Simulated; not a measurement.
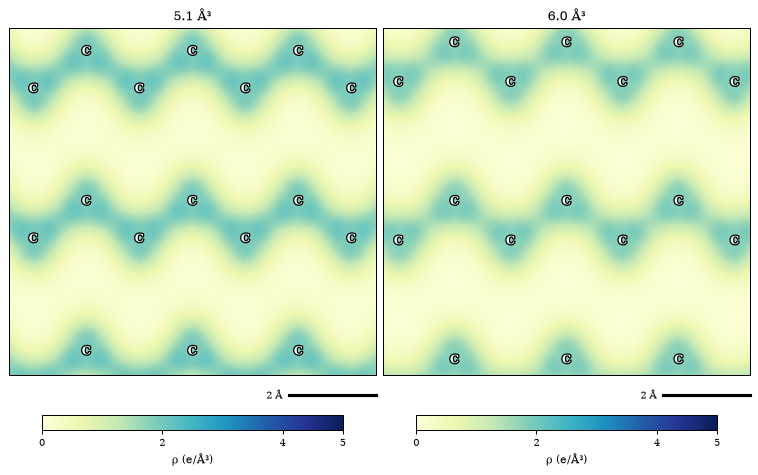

C. The valence electron density of cells scaled evenly to different volumes (given per atom above each panel), on the (110) plane of each (indices in the axes of the cell below), at one length scale and on one colour scale.

A generated structure, not necessarily the stable one.

Level of theory: DFT, BLYP, plane waves (420 eV) with PAW, scalar-relativistic.

Core electrons are frozen (PAW), and the valence fields are smoothed inside the atomic spheres.

The largest cell:

```cif
data_structure
_symmetry_space_group_name_H-M 'P 1'
_symmetry_Int_Tables_number 1
_cell_length_a 2.5772
_cell_length_b 2.5772
_cell_length_c 2.5772
_cell_angle_alpha 119.999
_cell_angle_beta 119.999
_cell_angle_gamma 90.002
_cell_volume 12.10
loop_
_atom_site_label
_atom_site_type_symbol
_atom_site_fract_x
_atom_site_fract_y
_atom_site_fract_z
_atom_site_occupancy
C1 C 0.00000 0.00000 0.00000 1
C2 C 0.75000 0.25000 0.50000 1
```

| volume (Å³/atom) | C–C contact in the plane (Å) | ρ at its midpoint (e/Å³) | gap on the mesh (eV) | 
| --- | --- | --- | --- |
| 5.12 | 1.493 | 1.828 | 4.71 | 
| 5.82 | 1.558 | ? | ? | 
| 6.05 | 1.578 | 1.544 | 4.28 | 

### What values belong in the row with question marks?

Over the known rows ln ρ falls by 1.99 per Å of C–C distance (the line through the two), which gives 1.607 e/Å³ at 1.558 Å; the calculation gives 1.608 e/Å³. For the gap on the mesh, a straight line in volume between the neighbouring rows gives 4.39 eV; the calculation gives 4.38.

Timing: 3 timed runs behind this (inputs of 2 atoms) took 5.1 to 16 s of wall time each, on 2 threads (processor not recorded). The program was a development build.
